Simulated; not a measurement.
Single-point calculation, with input and output: GeHCl$_{3}$O (charge +1)

- system: GeHCl$_{3}$O, charge +1, multiplicity 2
- method: UKS B2GP-PLYP/cc-pVTZ

The geometry comes from this level: PBE0-D4/def2-TZVP.

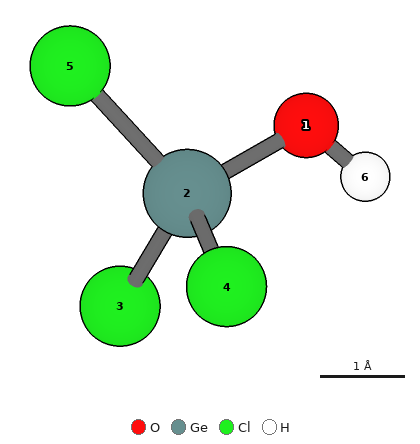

Fig. 1: The input geometry (ball-and-stick view, seen at a tilt; atoms are numbered from 1 in the order of the input). Sticks mark near contacts. Bond lengths as drawn: Cl–Ge 2.11 to 2.12 Å, Ge–O 1.75 Å and H–O 0.96 Å.

The input:
```yaml
crystal:
  periodic: [true, true, true]
  atoms:
    - {symbol: O, position_ang: [-0.955284, 0.526339, 0.948905]}
    - {symbol: Ge, position_ang: [0.219384, 0.042038, -0.249001]}
    - {symbol: Cl, position_ang: [1.882665, -0.913843, 0.663393]}
    - {symbol: Cl, position_ang: [-0.634881, -1.313008, -1.644224]}
    - {symbol: Cl, position_ang: [0.829801, 1.810021, -1.221072]}
    - {symbol: H, position_ang: [-1.299683, -0.215548, 1.455900]}
basis:
  gaussian: {orbitals: cc-pVTZ}
total_charge: 1
magnetization: {spin_polarized: true, initial_magnetization: 1}
hamiltonian: {xc: {name: B2GP-PLYP}}
output: {forces: true}
```

Run on 4 threads of Arm Neoverse V1, 23 GiB of memory available, shared host.

Command:
```bash
dft run in.yaml --threads 4 --pin off --events-out ev --progress --plain --max-ram 10444MiB
```

The program's output:
```
Error: YAML parse error: error: line 2 column 3: crystal: missing field `lattice` (a structure is typed as `lattice` and `atoms`, a molecule's as `atoms` in Å alone, or read from a run's directory, `checkpoint`)
 --> <input>:2:3
  |
1 | crystal:
2 |   periodic: [true, true, true]
  |   ^ crystal: missing field `lattice` (a structure is typed as `lattice` and `atoms`, a molecule's as `atoms` in Å alone, or read from a run's directory, `checkpoint`)
3 |   atoms:
4 |     - {symbol: O, position_ang: [-0.955284, 0.526339, 0.948905]}
  |
```

What the run reported:

```json
{"quantity": "outcome", "value": "refused by the program"}
```

The input was spoiled on purpose: periodic. The program refused the input: “YAML parse error: error: line 2 column 3: crystal: missing field `lattice` (a structure is typed as `lattice` and `atoms`, a molecule's as `atoms` in Å alone, or read from a run's directory, `checkpoint`) --> <input>:2:3 | 1 | crystal: 2 | periodic: [true, true, true] | ^ crystal: missing field `lattice` (a structure …”

Cost: the run behind this (6 atoms in its input) lasted 0.05 s of wall time on 4 threads of Arm Neoverse V1. The machine was shared, and the program was a development build.
